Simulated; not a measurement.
**Molecular dynamics of SnH4Cl2 (part 1 of 3)**

The run: molecular dynamics of SnH4Cl2. Method and program: RKS PBE/def2-SVP.

It belongs to a series of runs on one base structure; here: dynamics from the highest image of the converged band.

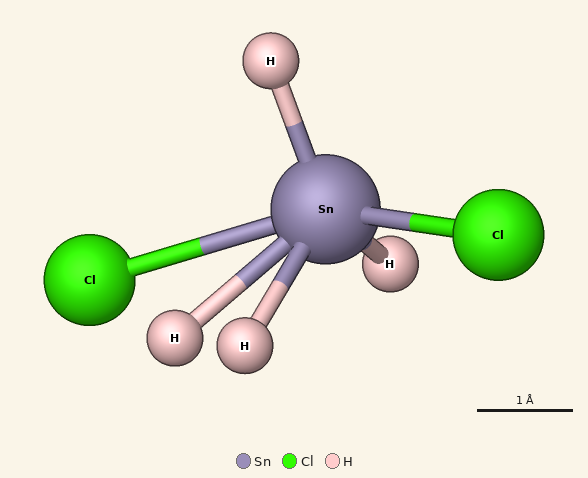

Figure 1. The input geometry (ball-and-stick view, seen at a tilt). Sticks mark near contacts.

### Input file
```yaml
crystal:
  periodic: [false, false, false]
  atoms:
    - { symbol: Sn, position_ang: [0.103965, -0.201972, -0.063036] }
    - { symbol: Cl, position_ang: [0.977856, 0.13857, 2.493595] }
    - { symbol: H, position_ang: [1.684559, 0.068049, -0.660618] }
    - { symbol: H, position_ang: [-1.16568, 0.914637, 0.200613] }
    - { symbol: Cl, position_ang: [-0.832372, -1.646045, -1.742811] }
    - { symbol: H, position_ang: [-0.027793, -1.816594, 1.089804] }
    - { symbol: H, position_ang: [0.340667, -1.276143, 1.777154] }
basis:
  gaussian: { orbitals: def2-SVP }
hamiltonian:
  xc: pbe
md:
  timestep: 0.5
  n_steps: 200
  ensemble: nve
  temperature: 300.0
  initial_velocities: maxwell_boltzmann
  seed: 7305
```

Run as:
```bash
dft run input.yaml --threads 1 --pin off --max-ram 2048MiB --backend cpu --events-out ev --progress --plain --runs-dir out
```

### The program's output
```
Engine: dft, aarch64-unknown-linux-gnu
Functional definition: PBE
  parameter kappa = 0.804
  parameter beta = 0.06672455060314922
  exchange = pbe_x(kappa = kappa, mu = beta*pi^2/3)
  correlation = pbe_c(beta = beta)
913 factors; their error is unknown
mean field evaluation 1: about -30921.6763 eV, gradient 2.1e1 eV
mean field evaluation 2: about -30919.8181 eV, gradient 3.3e1 eV
mean field evaluation 4: about -30922.9118 eV, gradient 1.5e0 eV
mean field evaluation 8: about -30922.9199 eV, gradient 3.4e-2 eV
mean field evaluation 16: about -30922.8887 eV, gradient 4.8e-5 eV
mean field -30922.88867966 eV, -1136.3951986907 hartree, gradient 4.8e-5 eV, S^2 0.000000; 0 other end points of the search recorded, 0 dependent functions left out
the calculation of the forces begins
reference -30922.88871587 eV, -1136.3952000215 hartree; 30, 30 occupied and 52, 52 virtual orbitals, 913 factors
md step     0: t =     0.00 fs  T =   300.0 K  F+E_penalty+E_count = -30922.88867966 eV  E_kin = 0.193890 eV  conserved = -30922.69478966 eV  (24 SCF iters)
these checks for a lower state are left out or cut short: starts, cluster_reference, orbital_swaps, neighbouring_geometries, increment
913 factors; their error is unknown
mean field -30922.88650182 eV, -1136.3951186567 hartree, gradient 1.1e-5 eV, S^2 0.000000; 0 other end points of the search recorded, 0 dependent functions left out
the calculation of the forces begins
reference -30922.88653803 eV, -1136.3951199874 hartree; 30, 30 occupied and 52, 52 virtual orbitals, 913 factors
md step     1: t =     0.50 fs  T =   296.6 K  F+E_penalty+E_count = -30922.88650182 eV  E_kin = 0.191723 eV  conserved = -30922.69477911 eV  (27 SCF iters)
[... from here on the SCF iterations and repeated set-up lines of each step are left out, up to the last step ...]
md step     2: t =     1.00 fs  T =   286.9 K  F+E_penalty+E_count = -30922.88017970 eV  E_kin = 0.185442 eV  conserved = -30922.69473722 eV  (27 SCF iters)
md step     3: t =     1.50 fs  T =   271.9 K  F+E_penalty+E_count = -30922.87038890 eV  E_kin = 0.175722 eV  conserved = -30922.69466732 eV  (27 SCF iters)
md step     4: t =     2.00 fs  T =   253.2 K  F+E_penalty+E_count = -30922.85824239 eV  E_kin = 0.163665 eV  conserved = -30922.69457746 eV  (27 SCF iters)
md step     5: t =     2.50 fs  T =   233.1 K  F+E_penalty+E_count = -30922.84515635 eV  E_kin = 0.150675 eV  conserved = -30922.69448109 eV  (27 SCF iters)
md step     6: t =     3.00 fs  T =   213.9 K  F+E_penalty+E_count = -30922.83263890 eV  E_kin = 0.138244 eV  conserved = -30922.69439478 eV  (27 SCF iters)
md step     7: t =     3.50 fs  T =   197.6 K  F+E_penalty+E_count = -30922.82203719 eV  E_kin = 0.127703 eV  conserved = -30922.69433405 eV  (28 SCF iters)
md step     8: t =     4.00 fs  T =   185.7 K  F+E_penalty+E_count = -30922.81429933 eV  E_kin = 0.119990 eV  conserved = -30922.69430937 eV  (28 SCF iters)
md step     9: t =     4.50 fs  T =   178.7 K  F+E_penalty+E_count = -30922.80981186 eV  E_kin = 0.115488 eV  conserved = -30922.69432364 eV  (28 SCF iters)
md step    10: t =     5.00 fs  T =   176.4 K  F+E_penalty+E_count = -30922.80835529 eV  E_kin = 0.113984 eV  conserved = -30922.69437126 eV  (28 SCF iters)
md step    11: t =     5.50 fs  T =   177.5 K  F+E_penalty+E_count = -30922.80918867 eV  E_kin = 0.114749 eV  conserved = -30922.69443980 eV  (28 SCF iters)
md step    12: t =     6.00 fs  T =   180.6 K  F+E_penalty+E_count = -30922.81123600 eV  E_kin = 0.116722 eV  conserved = -30922.69451408 eV  (28 SCF iters)
md step    13: t =     6.50 fs  T =   183.7 K  F+E_penalty+E_count = -30922.81331923 eV  E_kin = 0.118739 eV  conserved = -30922.69457977 eV  (27 SCF iters)
md step    14: t =     7.00 fs  T =   185.3 K  F+E_penalty+E_count = -30922.81437991 eV  E_kin = 0.119753 eV  conserved = -30922.69462657 eV  (27 SCF iters)
md step    15: t =     7.50 fs  T =   184.1 K  F+E_penalty+E_count = -30922.81364349 eV  E_kin = 0.118994 eV  conserved = -30922.69464937 eV  (27 SCF iters)
md step    16: t =     8.00 fs  T =   179.6 K  F+E_penalty+E_count = -30922.81070573 eV  E_kin = 0.116058 eV  conserved = -30922.69464761 eV  (27 SCF iters)
md step    17: t =     8.50 fs  T =   171.6 K  F+E_penalty+E_count = -30922.80554442 eV  E_kin = 0.110919 eV  conserved = -30922.69462496 eV  (25 SCF iters)
md step    18: t =     9.00 fs  T =   160.7 K  F+E_penalty+E_count = -30922.79847116 eV  E_kin = 0.103884 eV  conserved = -30922.69458697 eV  (27 SCF iters)
md step    19: t =     9.50 fs  T =   147.8 K  F+E_penalty+E_count = -30922.79004863 eV  E_kin = 0.095509 eV  conserved = -30922.69453979 eV  (27 SCF iters)
md step    20: t =    10.00 fs  T =   133.8 K  F+E_penalty+E_count = -30922.78099402 eV  E_kin = 0.086505 eV  conserved = -30922.69448948 eV  (27 SCF iters)
md step    21: t =    10.50 fs  T =   120.1 K  F+E_penalty+E_count = -30922.77208396 eV  E_kin = 0.077643 eV  conserved = -30922.69444120 eV  (27 SCF iters)
md step    22: t =    11.00 fs  T =   107.8 K  F+E_penalty+E_count = -30922.76407155 eV  E_kin = 0.069672 eV  conserved = -30922.69439927 eV  (28 SCF iters)
md step    23: t =    11.50 fs  T =    97.9 K  F+E_penalty+E_count = -30922.75761837 eV  E_kin = 0.063252 eV  conserved = -30922.69436659 eV  (29 SCF iters)
md step    24: t =    12.00 fs  T =    91.1 K  F+E_penalty+E_count = -30922.75324407 eV  E_kin = 0.058899 eV  conserved = -30922.69434481 eV  (29 SCF iters)
md step    25: t =    12.50 fs  T =    88.1 K  F+E_penalty+E_count = -30922.75129273 eV  E_kin = 0.056957 eV  conserved = -30922.69433537 eV  (29 SCF iters)
md step    26: t =    13.00 fs  T =    89.1 K  F+E_penalty+E_count = -30922.75191207 eV  E_kin = 0.057573 eV  conserved = -30922.69433861 eV  (27 SCF iters)
md step    27: t =    13.50 fs  T =    93.9 K  F+E_penalty+E_count = -30922.75504741 eV  E_kin = 0.060693 eV  conserved = -30922.69435417 eV  (28 SCF iters)
md step    28: t =    14.00 fs  T =   102.2 K  F+E_penalty+E_count = -30922.76044775 eV  E_kin = 0.066067 eV  conserved = -30922.69438103 eV  (29 SCF iters)
md step    29: t =    14.50 fs  T =   113.4 K  F+E_penalty+E_count = -30922.76768347 eV  E_kin = 0.073266 eV  conserved = -30922.69441712 eV  (28 SCF iters)
md step    30: t =    15.00 fs  T =   126.4 K  F+E_penalty+E_count = -30922.77617734 eV  E_kin = 0.081717 eV  conserved = -30922.69446047 eV  (27 SCF iters)
md step    31: t =    15.50 fs  T =   140.4 K  F+E_penalty+E_count = -30922.78524474 eV  E_kin = 0.090737 eV  conserved = -30922.69450728 eV  (27 SCF iters)
md step    32: t =    16.00 fs  T =   154.1 K  F+E_penalty+E_count = -30922.79415055 eV  E_kin = 0.099597 eV  conserved = -30922.69455398 eV  (27 SCF iters)
md step    33: t =    16.50 fs  T =   166.5 K  F+E_penalty+E_count = -30922.80217487 eV  E_kin = 0.107580 eV  conserved = -30922.69459533 eV  (27 SCF iters)
md step    34: t =    17.00 fs  T =   176.5 K  F+E_penalty+E_count = -30922.80869333 eV  E_kin = 0.114068 eV  conserved = -30922.69462583 eV  (26 SCF iters)
md step    35: t =    17.50 fs  T =   183.5 K  F+E_penalty+E_count = -30922.81326338 eV  E_kin = 0.118623 eV  conserved = -30922.69464014 eV  (26 SCF iters)
md step    36: t =    18.00 fs  T =   187.3 K  F+E_penalty+E_count = -30922.81570783 eV  E_kin = 0.121075 eV  conserved = -30922.69463331 eV  (25 SCF iters)
md step    37: t =    18.50 fs  T =   188.1 K  F+E_penalty+E_count = -30922.81618338 eV  E_kin = 0.121580 eV  conserved = -30922.69460321 eV  (26 SCF iters)
md step    38: t =    19.00 fs  T =   186.7 K  F+E_penalty+E_count = -30922.81521112 eV  E_kin = 0.120660 eV  conserved = -30922.69455098 eV  (26 SCF iters)
md step    39: t =    19.50 fs  T =   184.4 K  F+E_penalty+E_count = -30922.81365190 eV  E_kin = 0.119170 eV  conserved = -30922.69448239 eV  (26 SCF iters)
md step    40: t =    20.00 fs  T =   182.9 K  F+E_penalty+E_count = -30922.81261143 eV  E_kin = 0.118204 eV  conserved = -30922.69440773 eV  (26 SCF iters)
md step    41: t =    20.50 fs  T =   184.0 K  F+E_penalty+E_count = -30922.81327696 eV  E_kin = 0.118937 eV  conserved = -30922.69434039 eV  (26 SCF iters)
md step    42: t =    21.00 fs  T =   189.4 K  F+E_penalty+E_count = -30922.81670824 eV  E_kin = 0.122414 eV  conserved = -30922.69429441 eV  (26 SCF iters)
md step    43: t =    21.50 fs  T =   200.1 K  F+E_penalty+E_count = -30922.82362517 eV  E_kin = 0.129345 eV  conserved = -30922.69428031 eV  (26 SCF iters)
md step    44: t =    22.00 fs  T =   216.5 K  F+E_penalty+E_count = -30922.83424769 eV  E_kin = 0.139945 eV  conserved = -30922.69430220 eV  (26 SCF iters)
md step    45: t =    22.50 fs  T =   238.1 K  F+E_penalty+E_count = -30922.84823310 eV  E_kin = 0.153876 eV  conserved = -30922.69435669 eV  (26 SCF iters)
md step    46: t =    23.00 fs  T =   263.5 K  F+E_penalty+E_count = -30922.86473037 eV  E_kin = 0.170297 eV  conserved = -30922.69443327 eV  (26 SCF iters)
md step    47: t =    23.50 fs  T =   290.9 K  F+E_penalty+E_count = -30922.88253859 eV  E_kin = 0.188021 eV  conserved = -30922.69451778 eV  (26 SCF iters)
md step    48: t =    24.00 fs  T =   318.3 K  F+E_penalty+E_count = -30922.90032512 eV  E_kin = 0.205729 eV  conserved = -30922.69459576 eV  (27 SCF iters)
md step    49: t =    24.50 fs  T =   343.8 K  F+E_penalty+E_count = -30922.91684961 eV  E_kin = 0.222194 eV  conserved = -30922.69465588 eV  (27 SCF iters)
md step    50: t =    25.00 fs  T =   365.9 K  F+E_penalty+E_count = -30922.93114532 eV  E_kin = 0.236454 eV  conserved = -30922.69469111 eV  (27 SCF iters)
md step    51: t =    25.50 fs  T =   383.6 K  F+E_penalty+E_count = -30922.94263198 eV  E_kin = 0.247933 eV  conserved = -30922.69469936 eV  (27 SCF iters)
md step    52: t =    26.00 fs  T =   396.8 K  F+E_penalty+E_count = -30922.95115262 eV  E_kin = 0.256470 eV  conserved = -30922.69468222 eV  (27 SCF iters)
md step    53: t =    26.50 fs  T =   405.9 K  F+E_penalty+E_count = -30922.95694813 eV  E_kin = 0.262303 eV  conserved = -30922.69464544 eV  (27 SCF iters)
md step    54: t =    27.00 fs  T =   411.6 K  F+E_penalty+E_count = -30922.96058141 eV  E_kin = 0.265986 eV  conserved = -30922.69459511 eV  (27 SCF iters)
md step    55: t =    27.50 fs  T =   415.1 K  F+E_penalty+E_count = -30922.96283818 eV  E_kin = 0.268300 eV  conserved = -30922.69453816 eV  (27 SCF iters)
md step    56: t =    28.00 fs  T =   418.0 K  F+E_penalty+E_count = -30922.96461538 eV  E_kin = 0.270134 eV  conserved = -30922.69448177 eV  (27 SCF iters)
md step    57: t =    28.50 fs  T =   421.4 K  F+E_penalty+E_count = -30922.96681104 eV  E_kin = 0.272379 eV  conserved = -30922.69443167 eV  (27 SCF iters)
md step    58: t =    29.00 fs  T =   426.8 K  F+E_penalty+E_count = -30922.97023032 eV  E_kin = 0.275838 eV  conserved = -30922.69439243 eV  (27 SCF iters)
md step    59: t =    29.50 fs  T =   435.0 K  F+E_penalty+E_count = -30922.97551306 eV  E_kin = 0.281147 eV  conserved = -30922.69436614 eV  (27 SCF iters)
md step    60: t =    30.00 fs  T =   446.8 K  F+E_penalty+E_count = -30922.98309211 eV  E_kin = 0.288738 eV  conserved = -30922.69435374 eV  (27 SCF iters)
md step    61: t =    30.50 fs  T =   462.4 K  F+E_penalty+E_count = -30922.99317771 eV  E_kin = 0.298823 eV  conserved = -30922.69435493 eV  (27 SCF iters)
md step    62: t =    31.00 fs  T =   481.8 K  F+E_penalty+E_count = -30923.00576306 eV  E_kin = 0.311395 eV  conserved = -30922.69436837 eV  (27 SCF iters)
md step    63: t =    31.50 fs  T =   504.8 K  F+E_penalty+E_count = -30923.02064247 eV  E_kin = 0.326249 eV  conserved = -30922.69439304 eV  (27 SCF iters)
md step    64: t =    32.00 fs  T =   530.7 K  F+E_penalty+E_count = -30923.03743039 eV  E_kin = 0.343003 eV  conserved = -30922.69442773 eV  (27 SCF iters)
md step    65: t =    32.50 fs  T =   558.7 K  F+E_penalty+E_count = -30923.05558056 eV  E_kin = 0.361110 eV  conserved = -30922.69447076 eV  (27 SCF iters)
md step    66: t =    33.00 fs  T =   587.8 K  F+E_penalty+E_count = -30923.07440967 eV  E_kin = 0.379888 eV  conserved = -30922.69452132 eV  (27 SCF iters)
md step    67: t =    33.50 fs  T =   616.7 K  F+E_penalty+E_count = -30923.09312757 eV  E_kin = 0.398552 eV  conserved = -30922.69457571 eV  (27 SCF iters)
md step    68: t =    34.00 fs  T =   644.1 K  F+E_penalty+E_count = -30923.11089412 eV  E_kin = 0.416265 eV  conserved = -30922.69462919 eV  (27 SCF iters)
md step    69: t =    34.50 fs  T =   668.8 K  F+E_penalty+E_count = -30923.12689849 eV  E_kin = 0.432224 eV  conserved = -30922.69467477 eV  (27 SCF iters)
md step    70: t =    35.00 fs  T =   689.7 K  F+E_penalty+E_count = -30923.14046455 eV  E_kin = 0.445759 eV  conserved = -30922.69470537 eV  (27 SCF iters)
md step    71: t =    35.50 fs  T =   706.2 K  F+E_penalty+E_count = -30923.15116359 eV  E_kin = 0.456449 eV  conserved = -30922.69471422 eV  (27 SCF iters)
md step    72: t =    36.00 fs  T =   718.3 K  F+E_penalty+E_count = -30923.15891606 eV  E_kin = 0.464219 eV  conserved = -30922.69469704 eV  (26 SCF iters)
md step    73: t =    36.50 fs  T =   726.3 K  F+E_penalty+E_count = -30923.16405453 eV  E_kin = 0.469401 eV  conserved = -30922.69465323 eV  (26 SCF iters)
md step    74: t =    37.00 fs  T =   731.5 K  F+E_penalty+E_count = -30923.16732683 eV  E_kin = 0.472740 eV  conserved = -30922.69458658 eV  (27 SCF iters)
md step    75: t =    37.50 fs  T =   735.5 K  F+E_penalty+E_count = -30923.16982793 eV  E_kin = 0.475322 eV  conserved = -30922.69450604 eV  (26 SCF iters)
md step    76: t =    38.00 fs  T =   740.3 K  F+E_penalty+E_count = -30923.17285855 eV  E_kin = 0.478435 eV  conserved = -30922.69442343 eV  (28 SCF iters)
md step    77: t =    38.50 fs  T =   747.9 K  F+E_penalty+E_count = -30923.17773113 eV  E_kin = 0.483378 eV  conserved = -30922.69435349 eV  (26 SCF iters)
md step    78: t =    39.00 fs  T =   760.1 K  F+E_penalty+E_count = -30923.18554610 eV  E_kin = 0.491237 eV  conserved = -30922.69430943 eV  (26 SCF iters)
md step    79: t =    39.50 fs  T =   777.8 K  F+E_penalty+E_count = -30923.19698659 eV  E_kin = 0.502686 eV  conserved = -30922.69430063 eV  (26 SCF iters)
md step    80: t =    40.00 fs  T =   801.2 K  F+E_penalty+E_count = -30923.21217606 eV  E_kin = 0.517846 eV  conserved = -30922.69432986 eV  (26 SCF iters)
md step    81: t =    40.50 fs  T =   829.7 K  F+E_penalty+E_count = -30923.23063889 eV  E_kin = 0.536247 eV  conserved = -30922.69439195 eV  (26 SCF iters)
md step    82: t =    41.00 fs  T =   861.7 K  F+E_penalty+E_count = -30923.25138080 eV  E_kin = 0.556906 eV  conserved = -30922.69447472 eV  (26 SCF iters)
md step    83: t =    41.50 fs  T =   895.1 K  F+E_penalty+E_count = -30923.27307313 eV  E_kin = 0.578511 eV  conserved = -30922.69456230 eV  (26 SCF iters)
md step    84: t =    42.00 fs  T =   927.8 K  F+E_penalty+E_count = -30923.29429714 eV  E_kin = 0.599658 eV  conserved = -30922.69463911 eV  (26 SCF iters)
md step    85: t =    42.50 fs  T =   957.9 K  F+E_penalty+E_count = -30923.31379078 eV  E_kin = 0.619098 eV  conserved = -30922.69469267 eV  (26 SCF iters)
md step    86: t =    43.00 fs  T =   984.0 K  F+E_penalty+E_count = -30923.33064720 eV  E_kin = 0.635931 eV  conserved = -30922.69471595 eV  (26 SCF iters)
md step    87: t =    43.50 fs  T =  1005.3 K  F+E_penalty+E_count = -30923.34442882 eV  E_kin = 0.649720 eV  conserved = -30922.69470846 eV  (26 SCF iters)
md step    88: t =    44.00 fs  T =  1022.0 K  F+E_penalty+E_count = -30923.35518260 eV  E_kin = 0.660508 eV  conserved = -30922.69467499 eV  (27 SCF iters)
md step    89: t =    44.50 fs  T =  1034.7 K  F+E_penalty+E_count = -30923.36336857 eV  E_kin = 0.668744 eV  conserved = -30922.69462466 eV  (27 SCF iters)
md step    90: t =    45.00 fs  T =  1044.7 K  F+E_penalty+E_count = -30923.36972731 eV  E_kin = 0.675160 eV  conserved = -30922.69456705 eV  (26 SCF iters)
md step    91: t =    45.50 fs  T =  1053.1 K  F+E_penalty+E_count = -30923.37513070 eV  E_kin = 0.680620 eV  conserved = -30922.69451033 eV  (27 SCF iters)
md step    92: t =    46.00 fs  T =  1061.4 K  F+E_penalty+E_count = -30923.38045207 eV  E_kin = 0.685992 eV  conserved = -30922.69446016 eV  (27 SCF iters)
md step    93: t =    46.50 fs  T =  1070.8 K  F+E_penalty+E_count = -30923.38647748 eV  E_kin = 0.692058 eV  conserved = -30922.69441927 eV  (28 SCF iters)
md step    94: t =    47.00 fs  T =  1082.3 K  F+E_penalty+E_count = -30923.39385962 eV  E_kin = 0.699471 eV  conserved = -30922.69438857 eV  (26 SCF iters)
md step    95: t =    47.50 fs  T =  1096.6 K  F+E_penalty+E_count = -30923.40309722 eV  E_kin = 0.708729 eV  conserved = -30922.69436827 eV  (27 SCF iters)
md step    96: t =    48.00 fs  T =  1114.3 K  F+E_penalty+E_count = -30923.41452190 eV  E_kin = 0.720162 eV  conserved = -30922.69435949 eV  (28 SCF iters)
md step    97: t =    48.50 fs  T =  1135.6 K  F+E_penalty+E_count = -30923.42827951 eV  E_kin = 0.733916 eV  conserved = -30922.69436356 eV  (27 SCF iters)
md step    98: t =    49.00 fs  T =  1160.3 K  F+E_penalty+E_count = -30923.44431074 eV  E_kin = 0.749930 eV  conserved = -30922.69438066 eV  (26 SCF iters)
md step    99: t =    49.50 fs  T =  1188.2 K  F+E_penalty+E_count = -30923.46234382 eV  E_kin = 0.767934 eV  conserved = -30922.69440993 eV  (28 SCF iters)
md step   100: t =    50.00 fs  T =  1218.4 K  F+E_penalty+E_count = -30923.48190856 eV  E_kin = 0.787460 eV  conserved = -30922.69444891 eV  (27 SCF iters)
md step   101: t =    50.50 fs  T =  1250.0 K  F+E_penalty+E_count = -30923.50237686 eV  E_kin = 0.807883 eV  conserved = -30922.69449349 eV  (27 SCF iters)
md step   102: t =    51.00 fs  T =  1281.9 K  F+E_penalty+E_count = -30923.52302540 eV  E_kin = 0.828485 eV  conserved = -30922.69454007 eV  (27 SCF iters)
md step   103: t =    51.50 fs  T =  1312.9 K  F+E_penalty+E_count = -30923.54310243 eV  E_kin = 0.848518 eV  conserved = -30922.69458481 eV  (27 SCF iters)
md step   104: t =    52.00 fs  T =  1341.9 K  F+E_penalty+E_count = -30923.56189028 eV  E_kin = 0.867265 eV  conserved = -30922.69462483 eV  (27 SCF iters)
md step   105: t =    52.50 fs  T =  1367.9 K  F+E_penalty+E_count = -30923.57875487 eV  E_kin = 0.884097 eV  conserved = -30922.69465767 eV  (27 SCF iters)
md step   106: t =    53.00 fs  T =  1390.2 K  F+E_penalty+E_count = -30923.59318972 eV  E_kin = 0.898510 eV  conserved = -30922.69468018 eV  (27 SCF iters)
md step   107: t =    53.50 fs  T =  1408.3 K  F+E_penalty+E_count = -30923.60486732 eV  E_kin = 0.910179 eV  conserved = -30922.69468793 eV  (27 SCF iters)
```

Time and hardware: the PBE/def2-SVP dynamics run behind this (7 atoms in its input) took 7.8 min of wall time on one thread of Arm Neoverse V1, with a peak memory of 0.11 GiB. The host was shared with other jobs. The program was a development build.
